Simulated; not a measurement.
**CH$_{3}$BClGa: density, localisation and related maps**

```xyz
7

C    -0.1637   -0.8789    0.2749
B    -0.7673    0.4708    0.3753
Cl   -1.1573    1.0118    2.0907
Ga    1.2792   -0.3631    1.8407
H    -0.8085    1.3520   -0.4435
H    -0.5107   -1.6713    0.9636
H     0.2006   -1.2780   -0.6803
```

Geometry: r2SCAN-D4/def2-SVP.

Theory: isolated molecule in a Gaussian basis; Kohn-Sham density functional theory, functional PBE0.

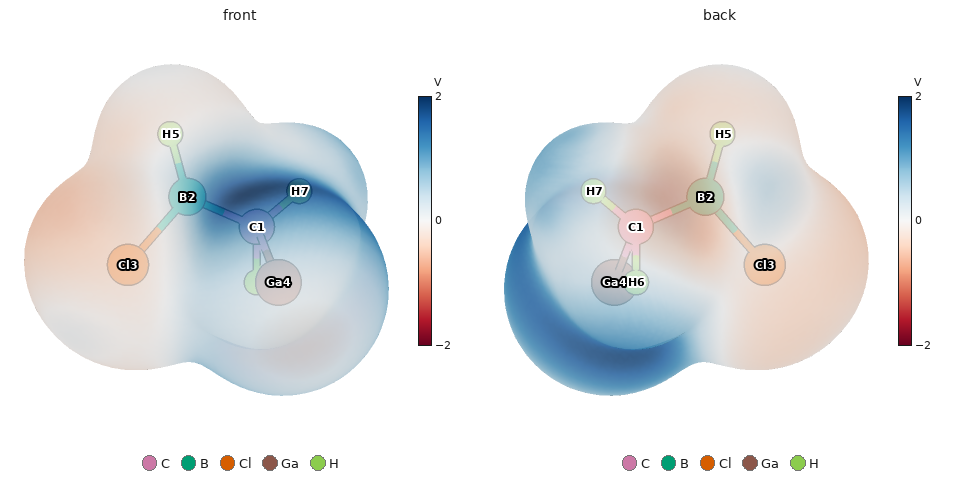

Figure 1. The electrostatic potential painted on the density surface at 0.002 e/bohr³, seen from the front and from behind; red is negative and blue positive.

Where is the surface potential most negative and most positive?

Answer. The most negative region (about −0.6 V, or −14 kcal/mol for a unit charge) lies over C1, the most positive (about +1.9 V, or +44 kcal/mol for a unit charge) over Ga4.

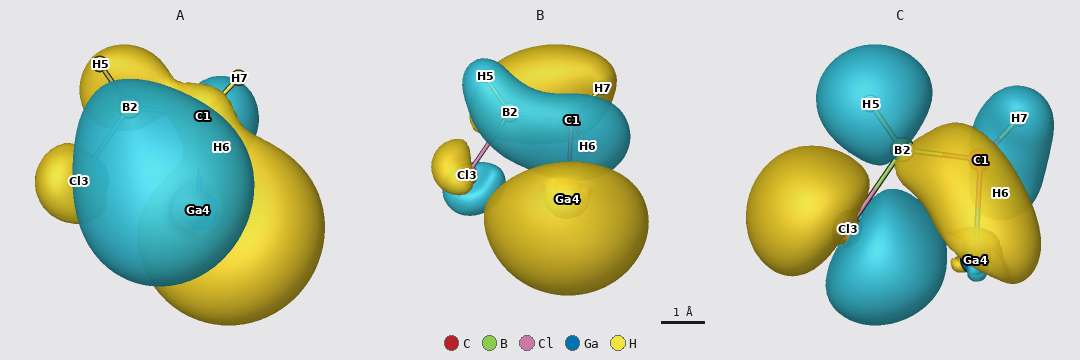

Figure 2. Three frontier orbitals at ±0.06 Å⁻³ᐟ² (yellow and cyan are the two phases), in no order.

Order the three orbitals by energy and name them.

Answer. C is the HOMO−1 (−8.80 eV). It lies mainly on Cl3 (about 60 %), B2 (about 10 %), C1 (about 10 %), H5 (about 10 %) and Ga4 (about 5 %). B is the HOMO (−6.35 eV). It lies mainly on Ga4 (about 50 %), C1 (about 30 %) and B2 (about 15 %). A is the LUMO (−1.77 eV). By Hirshfeld shares it lies mainly on Ga4 (about 75 %), B2 (about 10 %) and C1 (about 5 %).

What is the HOMO–LUMO gap?

Answer. 4.58 eV between the orbital energies.

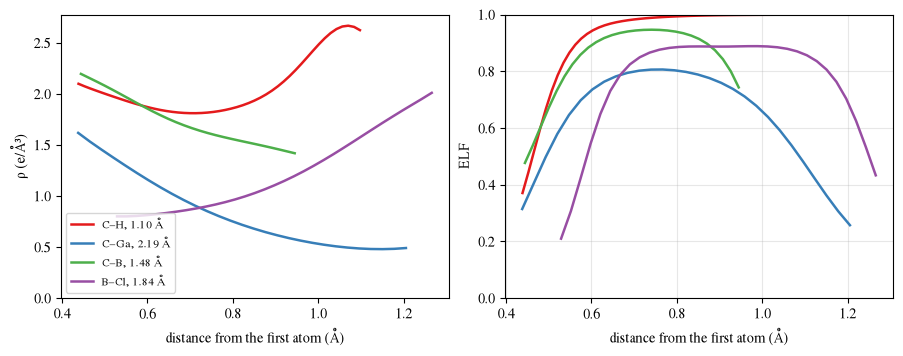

Figure 3. Electron density and electron localisation function along straight lines between neighbouring atoms. The curves leave out the atomic cores.

What can be read from the curves?

Answer. C–H (1.10 Å): ρ is about 1.9 e/Å³ halfway; the ELF climbs to about 1 towards the hydrogen, as it does in any bond to H; a covalent bond by its length.
C–Ga (2.19 Å): the density is about 0.49 e/Å³ at the midpoint; the ELF peaks at about 0.80 in the valence shell of C, 0.8 Å from its nucleus, and is about 0.50 at the midpoint.
C–B (1.48 Å): ρ at the midpoint is about 1.6 e/Å³; the ELF peaks at about 0.95 between the atoms: localised, covalent bonding.
B–Cl (1.84 Å): the density is about 1.1 e/Å³ at the midpoint; the ELF peaks at about 0.90 between the atoms (a polar covalent bond).

The run behind this (7 atoms in its input) took 7.8 s of wall time on 2 threads of Arm Neoverse V1. The command was `dft run input.yaml --threads 2 --pin off --max-ram 4350MiB --events-out events.jsonl --progress --plain --runs-dir runs`. The host was shared, and the program was a development build.
